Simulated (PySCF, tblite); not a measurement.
**CH₃B₃BrF₃: geometry, infrared bands and NMR shifts**

Wanted: the infrared bands and NMR shifts of CH₃B₃BrF₃ (`FBB(F)CB(F)Br`), by calculation.

The runs use tblite 0.8.0 and PySCF 2.14.0, with density-fitted response routines of our own; the level of theory stands in each step. All values are computed, except where a source is named. Atoms count from 0, in the outputs and in this text.

### Step 1. The molecule as given

11 atoms, charge 0, multiplicity 1; geometry from: force field or distance geometry start.

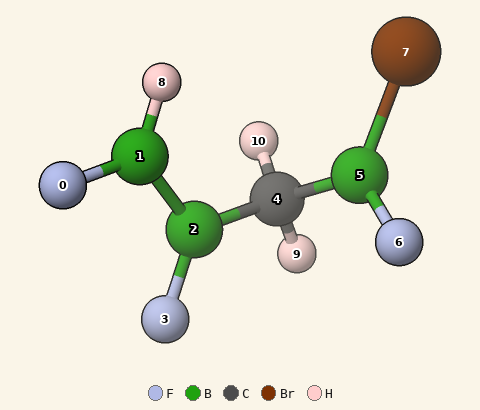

As it starts; fluorine light blue, boron green, carbon dark grey, bromine brown, hydrogen pink, atoms numbered.

### Step 2. Geometry optimisation with GFN2-xTB

What the job is given:

```
{"job": {"kind": "relax", "xc": "GFN2-xTB", "basis": "xTB"}, "charge": 0, "multiplicity": 1}
F      3.215000     0.301300     0.112800
B      1.801600     0.598300     0.309400
B      0.756500    -0.637800     0.686600
F      1.247900    -1.973600     0.823400
C     -0.794200    -0.334000     0.959600
B     -1.534900     0.071600    -0.401400
F     -1.617600    -0.870100    -1.491900
Br    -2.317400     1.901900    -0.600300
H      1.418800     1.700400     0.224000
H     -1.284000    -1.241500     1.368600
H     -0.886400     0.486200     1.692800
```

Command:

```
> OMP_NUM_THREADS=1 python probes_run.py task.json out
```

This one command runs all jobs of the session in turn.

Output:

```text
step      E/eV     max force
  0    -701.07840    3.586
  1    -701.73603    2.129
  2    -701.87408    2.283
  3    -701.97168    0.872
  4    -702.03347    0.376
  5    -702.05484    0.278
  6    -702.06134    0.232
  7    -702.07077    0.193
  8    -702.07372    0.148
  9    -702.07676    0.116
 10    -702.07801    0.115
 11    -702.07915    0.106
 12    -702.08000    0.093
 13    -702.08097    0.083
 14    -702.08192    0.095
 15    -702.08296    0.099
 16    -702.08411    0.103
 17    -702.08539    0.096
 18    -702.08674    0.104
 19    -702.08805    0.134
 20    -702.08908    0.100
 21    -702.08977    0.060
 22    -702.09032    0.063
 23    -702.09092    0.088
 24    -702.09162    0.102
 25    -702.09230    0.076
 26    -702.09287    0.074
 27    -702.09335    0.077
 28    -702.09390    0.095
 29    -702.09451    0.081
 30    -702.09503    0.055
 31    -702.09541    0.058
 32    -702.09578    0.069
 33    -702.09630    0.097
 34    -702.09701    0.105
 35    -702.09780    0.097
 36    -702.09867    0.106
 37    -702.09984    0.139
 38    -702.10162    0.171
 39    -702.10386    0.158
 40    -702.10574    0.109
 41    -702.10692    0.117
 42    -702.10769    0.171
 43    -702.10930    0.191
 44    -702.11278    0.242
 45    -702.11769    0.241
 46    -702.12249    0.231
 47    -702.12462    0.262
 48    -702.12668    0.104
 49    -702.12826    0.198
 50    -702.12980    0.080
 51    -702.13103    0.080
 52    -702.13174    0.072
 53    -702.13247    0.068
 54    -702.13327    0.079
 55    -702.13408    0.061
 56    -702.13477    0.071
 57    -702.13531    0.079
 58    -702.13589    0.072
 59    -702.13657    0.087
 60    -702.13828    0.114
 61    -702.14178    0.192
 62    -702.14738    0.362
 63    -702.15548    0.280
 64    -702.14926    0.946
 65    -702.16595    0.446
 66    -702.17029    0.335
 67    -702.17477    0.219
 68    -702.17827    0.253
 69    -702.18511    0.269
 70    -702.19665    0.231
 71    -702.20167    0.351
 72    -702.18787    0.922
 73    -702.20593    0.116
 74    -702.20739    0.111
 75    -702.21204    0.308
 76    -702.21491    0.229
 77    -702.22009    0.178
 78    -702.22351    0.180
 79    -702.22551    0.128
 80    -702.22665    0.108
 81    -702.22786    0.089
 82    -702.22862    0.076
 83    -702.22913    0.049
 84    -702.22942    0.050
 85    -702.22962    0.036
 86    -702.22972    0.023
 87    -702.22977    0.024
 88    -702.22982    0.024
 89    -702.22992    0.027
 90    -702.23008    0.033
 91    -702.23036    0.039
 92    -702.23076    0.038
 93    -702.23116    0.035
 94    -702.23140    0.040
 95    -702.23152    0.043
 96    -702.23164    0.038
 97    -702.23182    0.044
 98    -702.23204    0.047
 99    -702.23226    0.048
100    -702.23247    0.055
101    -702.23269    0.061
102    -702.23304    0.065
103    -702.23353    0.072
104    -702.23400    0.052
105    -702.23427    0.055
106    -702.23439    0.030
107    -702.23448    0.049
108    -702.23463    0.053
109    -702.23479    0.070
110    -702.23510    0.070
111    -702.23558    0.082
112    -702.23642    0.092
113    -702.23750    0.099
114    -702.23846    0.078
115    -702.23856    0.114
116    -702.23889    0.108
117    -702.23908    0.056
118    -702.23925    0.033
119    -702.23950    0.051
120    -702.23961    0.039
121    -702.23966    0.022
122    -702.23970    0.017
123    -702.23976    0.018
124    -702.23983    0.020
125    -702.23993    0.022
126    -702.24006    0.025
127    -702.24019    0.023
128    -702.24028    0.066
129    -702.24035    0.032
130    -702.24044    0.019
131    -702.24059    0.028
132    -702.24069    0.031
133    -702.24081    0.022
134    -702.24087    0.014
135    -702.24091    0.008
```

Hardware: 1 thread of Arm Neoverse N1, shared host.

Along the way: (not every step is listed)

| step | energy from step 0 (eV) | largest force (eV/Å) |
| --- | --- | --- |
| 0 | 0.0000 | 3.5861 |
| 1 | -0.6576 | 2.1289 |
| 2 | -0.7957 | 2.2828 |
| 3 | -0.8933 | 0.8723 |
| 4 | -0.9551 | 0.3759 |
| 5 | -0.9764 | 0.2780 |
| 6 | -0.9829 | 0.2320 |
| 7 | -0.9924 | 0.1928 |
| 8 | -0.9953 | 0.1483 |
| 20 | -1.0107 | 0.0996 |
| 32 | -1.0174 | 0.0687 |
| 44 | -1.0344 | 0.2419 |
| 56 | -1.0564 | 0.0713 |
| 68 | -1.0999 | 0.2533 |
| 80 | -1.1482 | 0.1077 |
| 92 | -1.1524 | 0.0382 |
| 104 | -1.1556 | 0.0521 |
| 116 | -1.1605 | 0.1083 |
| 128 | -1.1619 | 0.0657 |
| 130 | -1.1620 | 0.0191 |
| 131 | -1.1622 | 0.0279 |
| 132 | -1.1623 | 0.0305 |
| 133 | -1.1624 | 0.0220 |
| 134 | -1.1625 | 0.0142 |
| 135 | -1.1625 | 0.0082 |

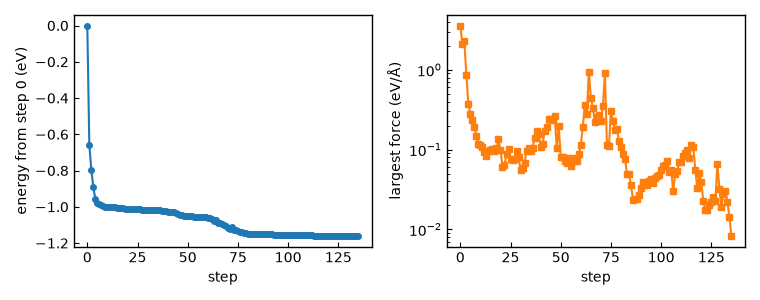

Energy and force, step by step.

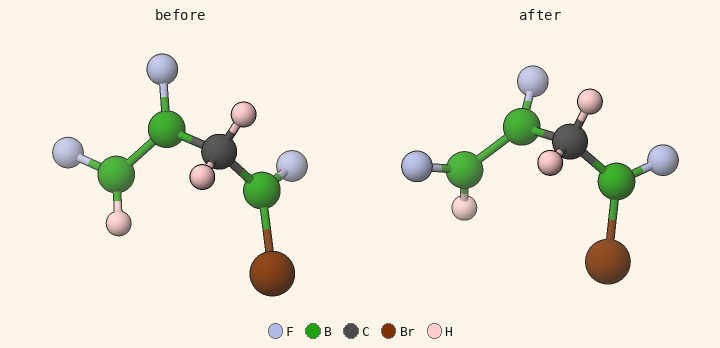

Before and after, at one scale.

Distances of close pairs at the start and the end, largest changes first:

| bond | before (Å) | after (Å) | change (Å) |
| --- | --- | --- | --- |
| F0–B1 | 1.458 | 1.316 | -0.142 |
| B5–F6 | 1.443 | 1.315 | -0.129 |
| B5–Br7 | 2.000 | 1.879 | -0.122 |
| B2–F3 | 1.430 | 1.323 | -0.107 |
| C4–B5 | 1.602 | 1.571 | -0.031 |
| B1–B2 | 1.662 | 1.689 | +0.027 |
| C4–H9 | 1.109 | 1.091 | -0.018 |
| C4–H10 | 1.104 | 1.090 | -0.014 |

The next job starts from the end point, and lists it.

### Step 3. Harmonic vibrations with GFN2-xTB

What the job is given:

```
{"job": {"kind": "ir", "xc": "GFN2-xTB", "basis": "xTB"}, "charge": 0, "multiplicity": 1}
F      2.610435     1.019269     1.383559
B      1.870784     0.651342     0.359698
B      0.771512    -0.628725     0.440069
F      1.040068    -1.834112    -0.033231
C     -0.732027    -0.429912     0.970646
B     -1.637146     0.011257    -0.235194
F     -2.296802    -0.867730    -0.956417
Br    -1.788483     1.801846    -0.783978
H      1.999600     1.338537    -0.593665
H     -1.086660    -1.380843     1.372114
H     -0.745858     0.321740     1.760019
```

Output:

```text
mode    cm-1     km/mol
  1      22.1      1.10
  2      28.5      0.42
  3      67.4      3.99
  4      83.0      1.46
  5     156.9      1.48
  6     189.8      3.87
  7     241.3      6.03
  8     306.8     15.65
  9     357.2      9.40
 10     417.7     35.17
 11     522.1     19.25
 12     569.5     26.67
 13     638.8      5.52
 14     694.5     84.24
 15     822.6      5.66
 16     948.5    109.14
 17     980.6    131.15
 18    1041.3    258.65
 19    1062.4     50.40
 20    1101.3    192.65
 21    1233.1    155.04
 22    1264.8    537.87
 23    1293.6     80.16
 24    1447.2     12.33
 25    2547.1     90.53
 26    2986.2      1.21
 27    2994.2     20.47
```

Hardware: 1 thread of Arm Neoverse N1, shared host.

The strongest bands and the atoms that carry them (share of the mass-weighted mode):

| cm⁻¹ | km/mol | atoms |
| --- | --- | --- |
| 694 | 84.2 | H8 44 %, B1 41 % |
| 948 | 109.1 | C4 26 %, H10 24 %, B2 17 %, B5 16 % |
| 981 | 131.2 | B2 40 %, B5 25 %, C4 17 % |
| 1041 | 258.6 | H9 29 %, H10 27 %, B5 20 % |
| 1101 | 192.7 | H9 46 %, H10 31 %, C4 16 % |
| 1233 | 155.0 | B2 43 %, F3 17 %, B1 17 % |
| 1265 | 537.9 | B5 59 %, F6 21 % |
| 2547 | 90.5 | H8 93 % |

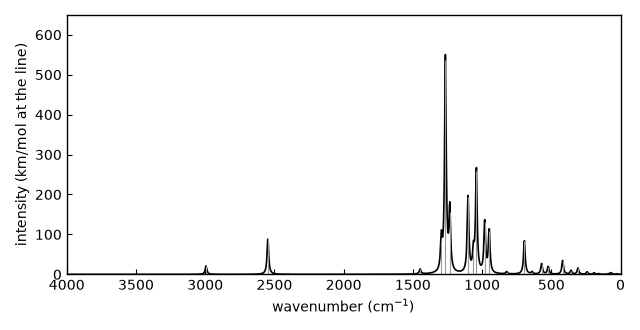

The infrared spectrum from these modes, unscaled. Lines are broadened to a width of 14 cm⁻¹ (Lorentzian).

### Step 4. Nuclear shieldings: PBE0/pcSseg-1

Settings changed since step 3:

```diff
@@ -1,2 +1,2 @@
-{"job": {"kind": "ir", "xc": "GFN2-xTB", "basis": "xTB"}, "charge": 0, "multiplicity": 1}
+{"job": {"kind": "nmr", "xc": "PBE0", "basis": "pcSseg-1"}, "charge": 0, "multiplicity": 1}
 F      2.610435     1.019269     1.383559
```

With the program's defaults for keys left out, this is: GIAO PBE0/pcSseg-1 NMR shielding, non-relativistic, gas phase.

Output:

```text
coarse grid: 51368 points
cycle   1  E = -2987.1935746855  dE = -3.266e-01  |g| = 1.010e+00  |ddm| = 3.106e+00
cycle   2  E = -2987.0809307960  dE =  1.126e-01  |g| = 1.223e+00  |ddm| = 1.199e+00
cycle   3  E = -2987.2906947690  dE = -2.098e-01  |g| = 2.343e-01  |ddm| = 8.643e-01
cycle   4  E = -2987.2981737901  dE = -7.479e-03  |g| = 5.462e-02  |ddm| = 1.519e-01
cycle   5  E = -2987.2987244702  dE = -5.507e-04  |g| = 1.110e-02  |ddm| = 4.441e-02
cycle   6  E = -2987.2987545177  dE = -3.005e-05  |g| = 2.453e-03  |ddm| = 1.111e-02
cycle   7  E = -2987.2987555435  dE = -1.026e-06  |g| = 1.185e-03  |ddm| = 2.664e-03
final grid: 108840 points
cycle   8  E = -2987.2988768026  dE =  1.914e-07  |g| = 1.701e-03  |ddm| = 2.352e-03
cycle   9  E = -2987.2988762982  dE =  5.044e-07  |g| = 2.488e-03  |ddm| = 2.950e-03
cycle  10  E = -2987.2988772769  dE = -9.787e-07  |g| = 1.129e-04  |ddm| = 1.744e-03
cycle  11  E = -2987.2988772799  dE = -3.052e-09  |g| = 8.863e-06  |ddm| = 9.375e-05
cycle  12  E = -2987.2988772800  dE = -1.273e-11  |g| = 4.927e-06  |ddm| = 1.545e-05
converged SCF energy = -2987.2988772800

GIAO shielding tensors (ppm)
atom      isotropic    diamagn.    paramagn.     s11        s22        s33       span
  0 F      145.684     463.589    -317.905    -65.188    -54.371    556.612    621.800
  1 B       37.309     193.722    -156.414    -39.908     55.069     96.766    136.675
  2 B       38.906     192.023    -153.117    -37.052     59.310     94.461    131.514
  3 F      151.381     467.626    -316.245    -22.003    -13.283    489.428    511.431
  4 C      148.333     261.546    -113.212     95.281    165.434    184.286     89.004
  5 B       52.005     191.364    -139.359      8.997     69.885     77.133     68.136
  6 F      163.617     465.507    -301.890      2.045    100.819    387.987    385.942
  7 Br    2255.864    3125.290    -869.426   1671.605   2414.058   2681.930   1010.325
  8 H       25.683      29.614      -3.931     23.162     25.440     28.447      5.285
  9 H       29.860      30.858      -0.997     27.060     27.550     34.970      7.909
 10 H       29.510      32.135      -2.625     26.884     28.763     32.882      5.999
```

Run time: 55 s. Hardware: 1 thread of Arm Neoverse N1, shared host; peak memory 0.74 GiB.

The references, computed at this level on geometries of the same kind, shield at (ppm): ¹H TMS 31.72, ¹³C TMS 186.9, ¹⁹F CFCl3 170.9, ¹¹B BF3·OEt2 100.1, ⁷⁹Br HBr 2622. Their shielding less the atom's gives the shift. The references are single molecules in the gas phase, so shifts against H2O, NH3, PH3, H3PO4 or CFCl3 are not on the usual liquid scales and can be off by tens of ppm. Atoms listed in one row are averaged.

| atoms | environment | σ (ppm) | δ (ppm) | δ scaled to CDCl3 |
| --- | --- | --- | --- | --- |
| C4 | sp3 CH2 bonded to 2 B | 148.3 | 38.6 | 35.8 |
| H8 | hydrogen on a boron bonded to B, F | 25.68 | 6.03 | – |
| H9, H10 | hydrogen on an sp3 CH2 bonded to 2 B | 29.68 | 2.03 | 2.02 |
| F0 | fluorine bonded to B | 145.7 | 25.3 | – |
| F3 | fluorine bonded to B | 151.4 | 19.6 | – |
| F6 | fluorine bonded to B | 163.6 | 7.3 | – |
| B1 | boron bonded to B, F, H | 37.3 | 62.8 | – |
| B2 | boron bonded to C, B, F | 38.9 | 61.2 | – |
| B5 | boron bonded to C, Br, F | 52.0 | 48.1 | – |
| Br7 | bromine bonded to B | 2256 | 366 | – |

The scaled column applies a straight-line fit of computed shieldings to shifts measured in CDCl3, with any fitted terms for Cl, Br or S neighbours, and one for carbons that bear F (root-mean-square error 0.16 ppm for H, 1.9 ppm for C).

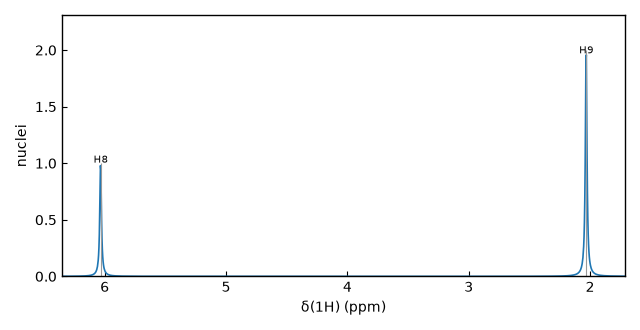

¹H lines at the computed shifts, without couplings. Lines are broadened to a width of 0.02 ppm (Lorentzian).

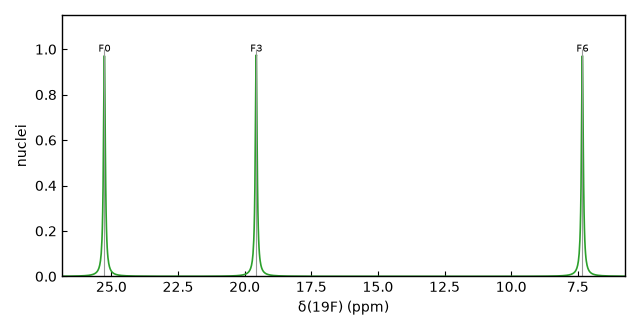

¹⁹F lines at the computed shifts, without couplings. Lines are broadened to a width of 0.08 ppm (Lorentzian).

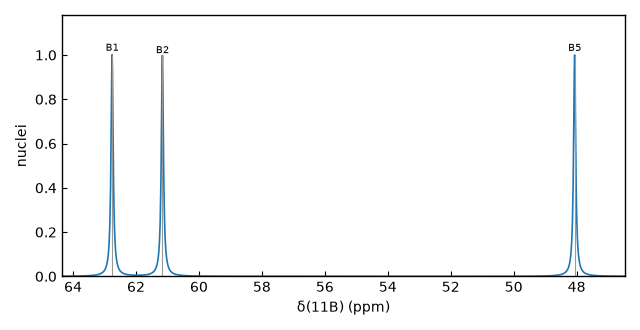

¹¹B lines at the computed shifts, without couplings. Lines are broadened to a width of 0.08 ppm (Lorentzian).

Charges from the same density, by scheme (e):

| atoms | Mulliken | IAO | Hirshfeld | ESP fit |
| --- | --- | --- | --- | --- |
| F0 | -0.28 | -0.28 | -0.12 | -0.25 |
| B1 | 0.35 | 0.29 | 0.18 | 0.41 |
| B2 | 0.42 | 0.42 | 0.20 | 0.29 |
| F3 | -0.27 | -0.29 | -0.12 | -0.22 |
| C4 | -0.66 | -0.60 | -0.23 | -0.32 |
| B5 | 0.60 | 0.41 | 0.23 | 0.32 |
| F6 | -0.25 | -0.29 | -0.12 | -0.19 |
| Br7 | -0.22 | -0.02 | -0.04 | -0.11 |

ESP fit charges:

| atom | value (e) |
| --- | --- |
| F0 | -0.25 |
| B1 | 0.41 |
| B2 | 0.29 |
| F3 | -0.22 |
| C4 | -0.32 |
| B5 | 0.32 |
| F6 | -0.19 |
| Br7 | -0.11 |
| H8 | -0.14 |
| H9 | 0.13 |
| H10 | 0.07 |

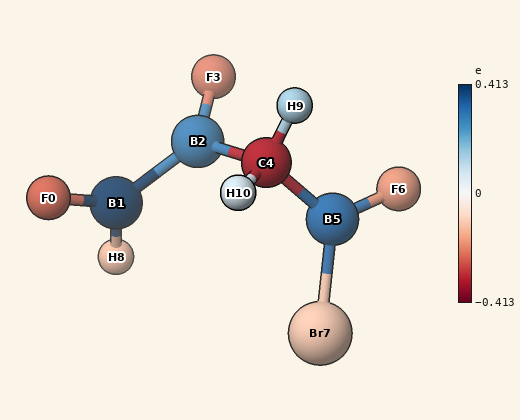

ESP fit charges, as colours on the atoms.

Mayer bond orders: F0–B1 1.15, B1–B2 0.97, B2–F3 1.16, B2–C4 0.93, C4–B5 1.01, B5–F6 1.16, B5–Br7 1.10.

Orbitals, density, ELF and potential are computed afterwards from the orbital file.

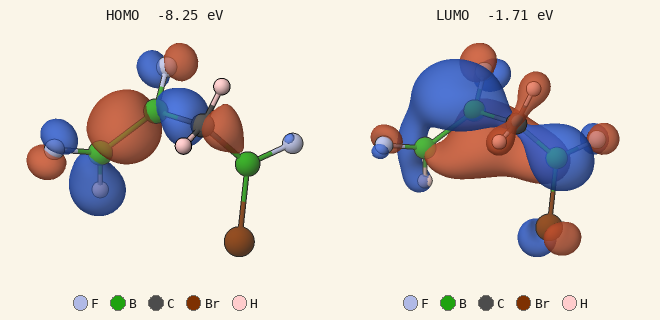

PBE0/pcSseg-1 orbitals near the gap, drawn at the value that encloses 70 % of each; the two colours are the two signs.

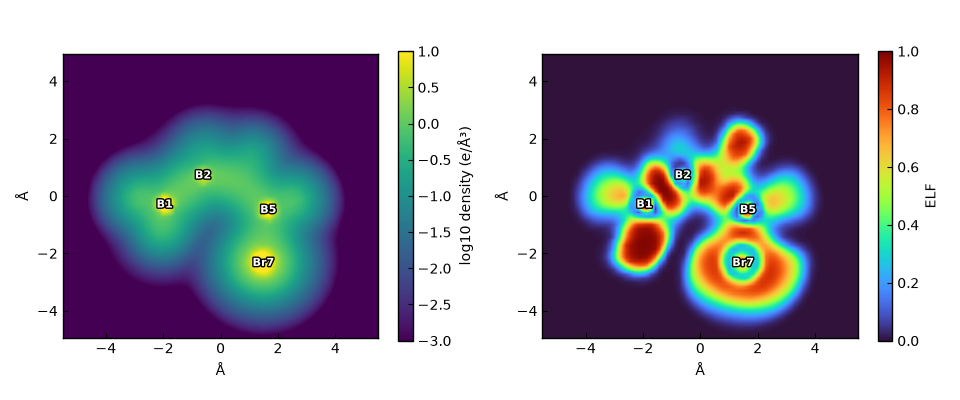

Density (left) and ELF (right) in a plane through or near 4 of the atoms.

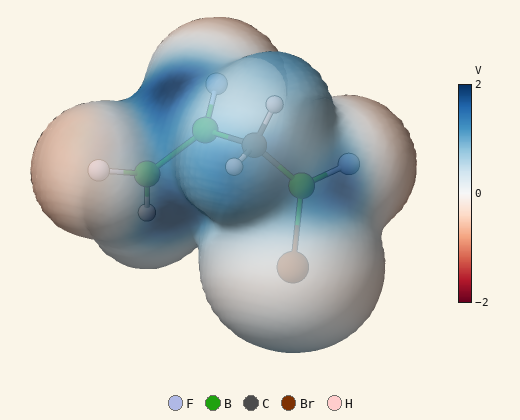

Electrostatic potential on the surface of density 0.002 e/bohr³; red is low, blue high. It runs from -0.58 V near F6 to 2.00 V near B2.

### Step 5. Outcome

| quantity | value |
| --- | --- |
| strongest single infrared mode (GFN2-xTB) | 1265 cm⁻¹, 538 km/mol |
| zero-point energy (GFN2-xTB) | 34.3 kcal/mol |
| ¹³C shifts against TMS (PBE0/pcSseg-1) | 38.6 ppm |
| ¹H shifts against TMS (PBE0/pcSseg-1, means over atoms taken as alike) | 6.03, 2.03 ppm |
| ¹⁹F shifts against CFCl3 (PBE0/pcSseg-1) | 25.3, 19.6, 7.3 ppm |
| ¹¹B shifts against BF3·OEt2 (PBE0/pcSseg-1) | 62.8, 61.2, 48.1 ppm |
| ⁷⁹Br shifts against HBr (PBE0/pcSseg-1) | 366 ppm |
| surface potential, least and greatest | -0.58 V and 2.00 V |

What this shows: Over 135 steps the energy fell by 1.163 eV; of the close pairs, F0–B1 changed most, 1.458 to 1.316 Å. All 27 modes are real, so the xTB geometry is a minimum. The strongest single mode, at 1265 cm⁻¹, moves mainly B5. GFN2-xTB is a fitted tight-binding method: band positions and strengths are rough. Its intensities can rank the bands wrongly. At PBE0/pcSseg-1: Shielding is most anisotropic at Br7 (span 1010 ppm, paramagnetic term -869 ppm). By nearest atom (PBE0/pcSseg-1), the HOMO sits on B1, B2 about 21 % each; H8 15 % and the LUMO on B2 38 %; B5 19 %. Spin-orbit coupling is left out, which matters for shieldings and couplings at and beside the heavy atoms.
